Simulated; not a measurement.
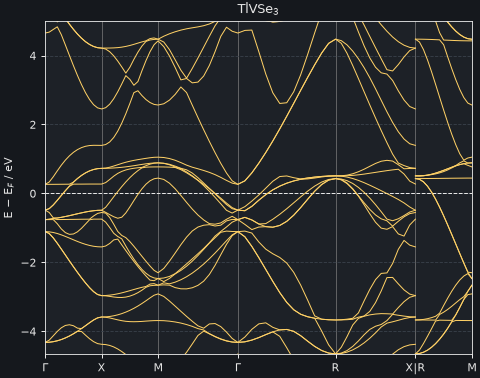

Band structure. Energies are counted from the Fermi level.

What lattice type does the k path imply?

Answer. A simple cubic lattice: the path Γ–X–M–Γ–R–X|R–M runs through the special points of its Brillouin zone.

System: TlVSe3, space group Pm-3m (No. 221), 5 atoms in the cell.

DFT PBE, scalar-relativistic, plane waves, PAW, no spin polarisation, 8×8×8 k mesh, 420 eV cutoff.

Is there a gap at the Fermi level?

Answer. A metal: 6 bands cross the Fermi level along this path.

On which lines of the path do bands cross the Fermi level?

Answer. Bands cross the Fermi level on every line of the path.

Which levels at Γ lie nearest to the Fermi level?

Answer. At Γ the nearest levels lie 0.48 eV below and 0.26 eV above the Fermi level.

The run has no spin polarisation, so a magnetic state may lie lower. The structure is an invented one, so it need not be a known or stable phase. Spin-orbit coupling is left out, which matters for Tl.

Run time: the PBE single point behind this (5 atoms in its input) needed 69 s of wall time on one thread of Arm Neoverse V1, with a peak memory of 0.57 GiB. The host was shared, so the time is rough. The program was a development build.
